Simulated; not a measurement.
# Li4Mo: from a guess to a relaxed structure, part 2 of 4

Where does this trial cell of Li4Mo go when cell and atoms are let free?

DFT PBE, scalar-relativistic, plane waves, PAW. The steps go on from the part before.

### 4 Spin check on a coarse mesh

Input file input.yaml:

```yaml
crystal:
  lattice:
    - [4.4763704556, 0.0, 0.0]
    - [0.0, 4.4763704556, 0.0]
    - [0.0, 0.0, 4.4763704556]
  atoms:
    - { symbol: Li, position: [0.3013061841, 0.3013061841, 0.3013061841] }
    - { symbol: Li, position: [0.6986938159, 0.6986938159, 0.3013061841] }
    - { symbol: Li, position: [0.3013061841, 0.6986938159, 0.6986938159] }
    - { symbol: Li, position: [0.6986938159, 0.3013061841, 0.6986938159] }
    - { symbol: Mo, position: [0.0, 0.0, 0.0], spin: 1.0 }
basis:
  ecutwfc: 420
kpoints:
  mp_grid: { grid: [4, 4, 4] }
hamiltonian:
  xc: pbe
scf:
  occupations: { method: gaussian, width: 0.1 }
  lower_state_search: "off"
output:
  forces: true
  stress: true
  eigenvalues: true
  populations: true
magnetization:
  spin_polarized: true
```

Started as:

```bash
dft run input.yaml --threads 1 --pin off --max-ram 2560MiB --backend cpu --events-out ev --progress --plain --runs-dir out
```

Log, shortened:

```text
[...]
SCF converged after 15 iterations
an eigenvalue changed by more than its tolerance at an iteration that met the thresholds in force, so the SCF went on 1 time: the last check found none over its tolerance
Magnetization: 3.4056 μB (14.7028 up, 11.2972 down)
Absolute magnetization: 4.2976 μB (∫|ρ↑−ρ↓|, with the PAW one-centre terms)
[...]
  k-point 0 ↑: bands = ["-56.8187", "-41.9626", "-41.9127", "-41.9127", "-41.9127", "-31.0626", "-31.0626", "-31.0626", "0.2768", "2.4087", "2.4087", "3.3049", "3.3049", "3.3049", "5.4123", "7.8739", "7.8739", "7.8739", "8.2320"]
[...]
--- Löwdin populations: 5 sites ---
  site symbol       q [e]    m [muB]
     0     Li      2.7209    -0.0668
     1     Li      2.7209    -0.0668
     2     Li      2.7209    -0.0668
     3     Li      2.7209    -0.0668
     4     Mo     14.6099     3.7899
  spilling = 0.019485 (of n_electrons = 26.000000)
```

It took 6.4 s on 1 thread of Arm Neoverse V1, shared host; peak memory 0.3 GiB.

Per atom:

```csv
atom,moment in the atom's sphere (μB),Löwdin electrons
Li1,0.02,2.72
Li2,0.02,2.72
Li3,0.02,2.72
Li4,0.02,2.72
Mo5,2.28,14.61
```

The Löwdin counts miss 0.51 of the 26 electrons, which the atomic orbitals do not span, so they are no charges.

The same cell is solved with trial moments on Mo. The largest site moment that stays is 2.28 μB and the cell's total 3.41 μB. The workflow keeps spin only above 0.25 μB on a site, so spin is kept from here on.

### 5 Relaxation on the finer mesh

The end of the coarse run is made exact in the group found at a tolerance of 0.06 Å and reduced to its primitive cell.

input.yaml, as its differences from that of step 4:

```diff
@@ -10,3 +10,3 @@
     - { symbol: Li, position: [0.6986938159, 0.3013061841, 0.6986938159] }
-    - { symbol: Mo, position: [0.0, 0.0, 0.0], spin: 1.0 }
+    - { symbol: Mo, position: [0.0, 0.0, 0.0], spin: 2.5 }
 basis:
@@ -14,3 +14,3 @@
 kpoints:
-  mp_grid: { grid: [4, 4, 4] }
+  mp_grid: { grid: [8, 8, 8] }
 hamiltonian:
@@ -19,3 +19,2 @@
   occupations: { method: gaussian, width: 0.1 }
-  lower_state_search: "off"
 output:
@@ -27 +26,6 @@
   spin_polarized: true
+relax:
+  adjacent_minimum: "off"
+  f_tol: 0.01
+  max_steps: 80
+  cell: { stress_tol: 0.05 }
```

Started as:

```bash
dft run input.yaml --threads 1 --pin off --max-ram 2560MiB --backend cpu --events-out ev --progress --plain --runs-dir out
```

Log:

```text
Warning: RAYON_NUM_THREADS=1 ignored (pool sized by the plan → 1); use --threads N
[... 9 set-up lines as earlier in the session ...]
Crystal: 5 atoms, lattice volume = 89.697 Å³
Basis set: ecut = 420 eV, 1743 PW (Γ), exchange–correlation on 60×60×60 points (8 copies of the dense FFT grid, shifted against one another)
Bands: 20, of which v1, the nominal top of the filled ones, is band 13 counted from 1 (12 counted from 0)
[... 1 set-up line as earlier in the session ...]
Space group: P-43m (ITA 215), of the structure as read, at distance tolerance 4.5e-5 Å
Magnetic group: BNS 215.70 (UNI 1572), of the structure as read, at distance tolerance 4.5e-5 Å
k-points: 35 of 512 (time reversal used)
[... 5 set-up lines as earlier in the session ...]
Initial density: superposition of atomic densities (chi_scale 0.1, normalization cell, long waves kept (reshape's long-wave potential 0.00 eV rms))
Starting moments: Σ|m| = 2.5 μB on 1 of 5 sites
[... 2 set-up lines as earlier in the session ...]
SCF iter   1: F=—  HF=-5770.366310 eV  |F-HF|=—  |Δ(HF+E_count)|=         —  Δρ=3.72e-2 (↑3.72e-2 ↓3.18e-2)  dr2=1.03e1  dr2_m=8.16e-2  M=2.819 μB ∫|m|=2.910 μB  β_m=0.30  ethr=3.10e-3  ⟨swp⟩=4.4  Hψ=5637  notcnv=0
Mixer restart at iter 1: flushing history
preconditioner: auto → Kerker (q_TF=auto, 2.220 Å⁻¹)  [metal: Δε(μ)=0.041 eV  Ē_g=3.862 eV  σ=0.100 eV  W_gap=0.23  n_scr=18 (ndim 8)  ℏωp=12.4 eV  f_vac=0.000  D(μ)=3.05/eV (n_scr^D=26)]
spin=Collinear: Kerker preconditioning applied to the charge; magnetization (m = ρ↑ − ρ↓) channel mixes plain (no charge-response kernel on spin).
SCF iter   2: F=—  HF=-5769.644784 eV  |F-HF|=—  |Δ(HF+E_count)|=   7.22e-1  Δρ=2.13e-2 (↑2.04e-2 ↓2.13e-2)  dr2=3.79e0  dr2_m=4.95e-2  M=2.802 μB ∫|m|=2.926 μB  β_m=0.51  ethr=3.10e-3  ⟨swp⟩=2.5  Hψ=2953  notcnv=0  defer=99
SCF iter   3: F=—  HF=-5768.855464 eV  |F-HF|=—  |Δ(HF+E_count)|=   7.89e-1  Δρ=9.92e-3 (↑9.92e-3 ↓5.00e-3)  dr2=1.05e-1  dr2_m=2.31e-2  M=2.823 μB ∫|m|=3.084 μB  β_m=0.75  ethr=3.10e-3  ⟨swp⟩=2.9  Hψ=2557  notcnv=0  defer=100
SCF iter   4: F=—  HF=-5769.252004 eV  |F-HF|=—  |Δ(HF+E_count)|=         —  Δρ=1.19e-2 (↑1.19e-2 ↓8.91e-3)  dr2=1.85e-2  dr2_m=8.64e-2  M=3.332 μB ∫|m|=3.735 μB  β_m=0.75  ethr=4.04e-4  ⟨swp⟩=2.1  Hψ=3055  notcnv=0  defer=107
Mixer restart at iter 4: flushing history
SCF iter   5: F=—  HF=-5769.270031 eV  |F-HF|=—  |Δ(HF+E_count)|=   1.80e-2  Δρ=4.93e-3 (↑4.93e-3 ↓3.13e-3)  dr2=6.89e-3  dr2_m=1.27e-2  M=3.379 μB ∫|m|=3.855 μB  β_m=0.88  ethr=7.10e-5  ⟨swp⟩=2.0  Hψ=2076  notcnv=0  defer=107
SCF iter   6: F=—  HF=-5769.274089 eV  |F-HF|=—  |Δ(HF+E_count)|=   4.06e-3  Δρ=5.02e-4 (↑4.57e-4 ↓5.02e-4)  dr2=4.26e-4  dr2_m=1.10e-4  M=3.401 μB ∫|m|=3.947 μB  β_m=0.92  ethr=2.65e-5  ⟨swp⟩=2.0  Hψ=2083  notcnv=0  defer=107
SCF iter   7: F=—  HF=-5769.274703 eV  |F-HF|=—  |Δ(HF+E_count)|=   6.14e-4  Δρ=2.21e-4 (↑1.46e-4 ↓2.21e-4)  dr2=6.48e-5  dr2_m=2.23e-5  M=3.401 μB ∫|m|=3.962 μB  β_m=0.96  ethr=1.64e-6  ⟨swp⟩=2.1  Hψ=2178  notcnv=0  defer=107
SCF iter   8: F=—  HF=-5769.274761 eV  |F-HF|=—  |Δ(HF+E_count)|=   5.85e-5  Δρ=7.18e-5 (↑4.25e-5 ↓7.18e-5)  dr2=1.74e-5  dr2_m=1.38e-6  M=3.399 μB ∫|m|=3.969 μB  β_m=0.98  ethr=2.49e-7  ⟨swp⟩=2.0  Hψ=1758  notcnv=0  defer=107
SCF iter   9: F=—  HF=-5769.274772 eV  |F-HF|=—  |Δ(HF+E_count)|=   1.06e-5  Δρ=3.54e-5 (↑3.54e-5 ↓1.71e-5)  dr2=3.03e-6  dr2_m=3.18e-7  M=3.397 μB ∫|m|=3.973 μB  β_m=0.99  ethr=6.69e-8  ⟨swp⟩=2.0  Hψ=1763  notcnv=0  defer=107
SCF iter  10: F=—  HF=-5769.274775 eV  |F-HF|=—  |Δ(HF+E_count)|=   3.20e-6  Δρ=1.63e-5 (↑1.63e-5 ↓1.03e-5)  dr2=1.36e-7  dr2_m=1.35e-7  M=3.396 μB ∫|m|=3.974 μB  β_m=1.00  ethr=1.17e-8  ⟨swp⟩=2.0  Hψ=1758  notcnv=0  defer=107
SCF iter  11: F=—  HF=-5769.274777 eV  |F-HF|=—  |Δ(HF+E_count)|=   2.18e-6  Δρ=6.56e-6 (↑6.56e-6 ↓6.05e-6)  dr2=3.35e-8  dr2_m=2.88e-8  M=3.395 μB ∫|m|=3.974 μB  β_m=1.00  ethr=5.24e-10  ⟨swp⟩=2.3  Hψ=2280  notcnv=0  defer=107
SCF iter  12: F=-5769.274778 eV  HF=-5769.274778 eV  |F-HF|=8.59e-9  |Δ(HF+E_count)|=   5.10e-7  Δρ=1.78e-6 (↑1.78e-6 ↓1.41e-6)  dr2=2.07e-9  dr2_m=1.81e-9  M=3.394 μB ∫|m|=3.975 μB  ethr=1.29e-10  ⟨swp⟩=6.9  Hψ=6245  notcnv=0
the search or the solves at the SCF's close seem to have found levels that the self-consistency loop had missed (the run counts 1). By its estimate they hold under 1e-12 electrons; where the run keeps them, the occupations were computed again with them
SCF 1 converged in 12 iterations: F = -5769.274778 eV  dr2 = 2.07e-9
relax step   1: F+E_penalty+E_count = -5769.27477800 eV  Δ(F+E_penalty+E_count) = +0.000e0 eV  max|allowed force component| = 7.128e-2 eV/Å  Δτ_max = 0.0000 Å  P = +3.634 GPa  Ω = 89.697 Å³  (12 SCF iters, dr2 threshold 1.00e-7 eV, accepted)
[... 23 lines left out ...]
relax step   2: F+E_penalty+E_count = -5769.41747528 eV  Δ(F+E_penalty+E_count) = -1.427e-1 eV  max|allowed force component| = 8.245e-2 eV/Å  Δτ_max = 0.0106 Å  P = +1.725 GPa  Ω = 98.850 Å³  energy of the carried Pulay correction = -5.741e-4 eV  (11 SCF iters, dr2 threshold 5.00e-7 eV, accepted)
[... 16 lines left out ...]
relax step   3: F+E_penalty+E_count = -5769.48070107 eV  Δ(F+E_penalty+E_count) = -6.323e-2 eV  max|allowed force component| = 1.163e-1 eV/Å  Δτ_max = 0.0447 Å  P = +0.526 GPa  Ω = 108.676 Å³  energy of the carried Pulay correction = -1.132e-3 eV  (9 SCF iters, dr2 threshold 5.00e-7 eV, accepted)
[... 15 lines left out ...]
relax step   4: F+E_penalty+E_count = -5769.49893069 eV  Δ(F+E_penalty+E_count) = -1.823e-2 eV  max|allowed force component| = 1.767e-2 eV/Å  Δτ_max = 0.0348 Å  P = -0.182 GPa  Ω = 115.448 Å³  energy of the carried Pulay correction = -1.486e-3 eV  (8 SCF iters, dr2 threshold 5.00e-7 eV, accepted)
[... 12 lines left out ...]
relax step   5: F+E_penalty+E_count = -5769.50044295 eV  Δ(F+E_penalty+E_count) = -1.512e-3 eV  max|allowed force component| = 2.740e-3 eV/Å  Δτ_max = 0.0048 Å  P = -0.004 GPa  Ω = 113.656 Å³  energy of the carried Pulay correction = -1.394e-3 eV  (7 SCF iters, dr2 threshold 8.27e-8 eV, accepted)
[... 21 lines left out ...]
relax step   6: F+E_penalty+E_count = -5769.50274566 eV  Δ(F+E_penalty+E_count) = -2.303e-3 eV  max|allowed force component| = 2.756e-3 eV/Å  Δτ_max = 0.0000 Å  P = +0.029 GPa  Ω = 113.656 Å³  stress off target by 2.93e-2 GPa  SCF on the basis re-selected at this cell (its energy is not comparable with the rows above)  (16 SCF iters)
basis re-selected at this cell: Δ(F+E_penalty+E_count) = -2.303e-3 eV, ΔP = +0.033 GPa vs the last step (what re-selecting the basis moved, of the pressure what is left beyond the Pulay correction that the steps carried, after the strain that the cell walked since its last selection, with what the two solves' SCF thresholds leave and, on support functions, any second-order correction that the steps lacked; it is no measure of the basis error at this ecutwfc). The dense FFT grid was sized anew with the basis: this SCF ran on 36×36×36 points, the steps before it on 30×30×30, so part of this shift can come from that change (see relax.cell in the input reference). This SCF's stress stands 2.93e-2 GPa from its target on what of the cell is left free (relax.cell.stress_tol is 5.00e-2 GPa) and its largest allowed force component is 2.76e-3 eV/Å (relax.f_tol is 1.00e-2 eV/Å): within both
SCF converged after 16 iterations
Magnetization: 4.1198 μB (15.0599 up, 10.9401 down)
Absolute magnetization: 4.6746 μB (∫|ρ↑−ρ↓|, with the PAW one-centre terms)
Spin contamination: 0.3091 ħ² per cell (⟨S²⟩ above its minimum at these occupations)
Per-site moments (μB) at R_I (Å): [(0.04456480667675853, 1.044597354098813), (0.0445648066767588, 1.0445973540988127), (0.044564806676758634, 1.0445973540988127), (0.04456480667675838, 1.0445973540988127), (2.812875076946113, 1.0445973540988127)]
Free energy (F): -5769.502746 eV
Harris-Foulkes:  -5769.502746 eV  (|F-HF|=9.09e-13)
Internal energy: -5769.491104 eV  (E = F + TS)
E sigma→0 (E₀):  -5769.496925 eV
Entropy (-TS):   -0.011642 eV (-2.328 meV/atom)
Fermi energy:    2.899154 eV
--- Per-component energies (eV) ---
  E_band       = -637.393519
  E_kinetic    = 525.078334
  E_local      = -2306.356141  (includes V_loc(G=0)·N_el)
  E_nonlocal   = 16.702979
  E_hartree    = 800.783910
  E_xc         = -220.665323
  E_vxc        = -276.553591  (∫ρ·V_xc dr)
  E_paw        = -3287.843735  (= ΣΔE_a)
  E_vpaw       = -197.832996  (= ΣTr[D̂ρ^β])
  E_aug_tail   = 0.000092  (compensation charges beyond the density's cutoff)
  E_ewald      = -1297.191219
  E_smearing   = -0.011642  (= −TS)
  E_closure    = 0.000000  (closes the sum)
  Σ components = -5769.502746   (vs F -5769.502746, Δ=0.00e0)
--- Forces (eV/Å), atoms counted from 1 ---
  atom   1  Li     0.00275553     0.00275553     0.00275553
  atom   2  Li    -0.00275553    -0.00275553     0.00275553
  atom   3  Li     0.00275553    -0.00275553    -0.00275553
  atom   4  Li    -0.00275553     0.00275553    -0.00275553
  atom   5  Mo     0.00000000    -0.00000000     0.00000000
  max |Σ_I F_I| component: 2.18e-17 eV/Å
--- Stress (GPa, compression-positive) ---
        0.029281       0.000000      -0.000000
       -0.000000       0.029281      -0.000000
        0.000000      -0.000000       0.029281
  P = ⅓ Tr σ = 0.0293 GPa (0.293 kbar)
--- Band table (eV; the first three rows and the last of 70) ---
  k-point 0 ↑: bands = ["-58.5469", "-43.5528", "-43.5291", "-43.5291", "-43.5291", "-32.7853", "-32.7853", "-32.7853", "-0.8957", "1.1238", "1.1238", "1.6353", "1.6353", "1.6353", "3.2129", "5.6572", "5.6572", "5.6572", "6.1366", "6.1366"]
  k-point 1 ↑: bands = ["-58.5469", "-43.5527", "-43.5292", "-43.5291", "-43.5291", "-32.7855", "-32.7853", "-32.7853", "-0.8124", "1.1473", "1.1494", "1.6087", "1.6087", "1.6232", "3.0948", "4.9846", "5.7048", "5.7048", "6.0973", "7.0663"]
  k-point 2 ↑: bands = ["-58.5469", "-43.5525", "-43.5294", "-43.5291", "-43.5291", "-32.7858", "-32.7853", "-32.7853", "-0.5778", "1.1899", "1.2062", "1.5468", "1.5468", "1.5963", "2.7168", "4.5955", "5.8142", "5.8142", "5.9932", "7.2691"]
  k-point 34 ↓: bands = ["-56.3991", "-43.5270", "-43.5081", "-43.5081", "-43.5081", "-30.3880", "-30.3880", "-30.3880", "2.3455", "2.3455", "2.3455", "2.7635", "3.9064", "3.9064", "3.9064", "4.5542", "4.5542", "5.0333", "6.2034", "6.2034"]
--- Relaxed structure (5 steps of the walk, 5 accepted, 1 SCFs on fresh bases) ---
  F+E_penalty+E_count = -5769.50274566 eV   max|allowed force component| = 2.756e-3 eV/Å   (the final SCF, on the basis selected at the relaxed cell)
  cell:  # Å, volume = 113.6557 Å³
    - [4.843920723816247, 1.9098805281840084e-33, -4.1567987966357845e-33]
    - [2.4234618466872712e-33, 4.843920723816247, -2.3753135980775907e-33]
    - [-6.211124070648834e-33, -2.3753135980775907e-33, 4.843920723816247]
  atoms:
    - { symbol: Li, position: [0.3018334128902612, 0.3018334128902612, 0.3018334128902612] }
    - { symbol: Li, position: [0.6981665871097388, 0.6981665871097388, 0.3018334128902612] }
    - { symbol: Li, position: [0.3018334128902612, 0.6981665871097388, 0.6981665871097388] }
    - { symbol: Li, position: [0.6981665871097388, 0.3018334128902612, 0.6981665871097388] }
    - { symbol: Mo, position: [-2.325174147023481e-19, -3.875290245039162e-20, -1.3563515857636978e-19] }
--- Löwdin populations: 5 sites ---
  site symbol       q [e]    m [muB]
     0     Li      2.7727    -0.0539
     1     Li      2.7727    -0.0539
     2     Li      2.7727    -0.0539
     3     Li      2.7727    -0.0539
     4     Mo     14.4487     4.4118
  spilling = 0.017705 (of n_electrons = 26.000000)
```

Wall time 1.9 min (1 thread of Arm Neoverse V1, shared host); peak memory 0.45 GiB.

Step by step:

| step | energy from step 1 (eV/cell) | largest force component (eV/Å) | pressure (GPa) | volume (Å³) |
| --- | --- | --- | --- | --- |
| 1 | 0.0000 | 0.0713 | 3.63 | 89.70 |
| 2 | -0.1427 | 0.0824 | 1.73 | 98.85 |
| 3 | -0.2059 | 0.1163 | 0.53 | 108.68 |
| 4 | -0.2242 | 0.0177 | -0.18 | 115.45 |
| 5 | -0.2257 | 0.0027 | 0.00 | 113.66 |
| 6 | -0.2280 | 0.0028 | 0.03 | 113.66 |

Step 1 is the start. Step 6 repeats the geometry before it on a plane-wave basis chosen anew for that cell, so its energy need not be comparable with the rows above.

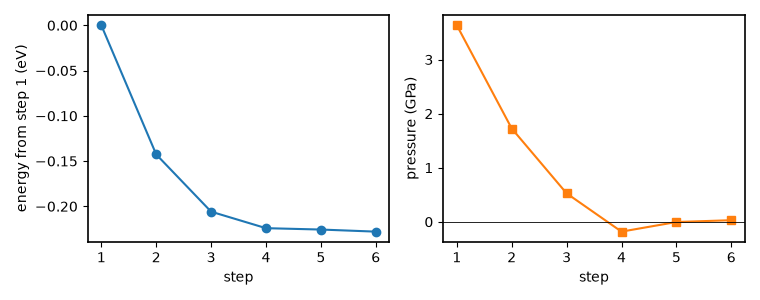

Energy and pressure along the relaxation.

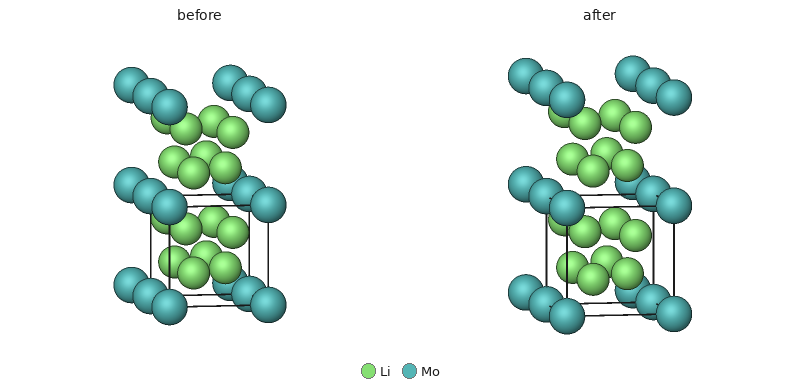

The structure before (left) and after (right) the relaxation, drawn at the same scale.

|  | before | after | change |
| --- | --- | --- | --- |
| a (Å) | 4.476 | 4.844 | +8.2 % |
| b (Å) | 4.476 | 4.844 | +8.2 % |
| c (Å) | 4.476 | 4.844 | +8.2 % |
| volume (Å³/atom) | 17.94 | 22.73 | +26.7 % |
| shortest distance (Å) | 2.336 | 2.532 | +8.4 % |
| space group (0.01 Å) | P-43m | P-43m | same |

Forces and stress were held to the start's 24 operations: a distortion of lower symmetry was not tested.

Site by site:

```csv
atom,moment in the atom's sphere (μB),Löwdin electrons
Li1,0.04,2.77
Li2,0.04,2.77
Li3,0.04,2.77
Li4,0.04,2.77
Mo5,2.81,14.45
```

The Löwdin counts miss 0.46 of the 26 electrons, which the atomic orbitals do not span, so they are no charges.

(Part 2 of 4 ends here.)
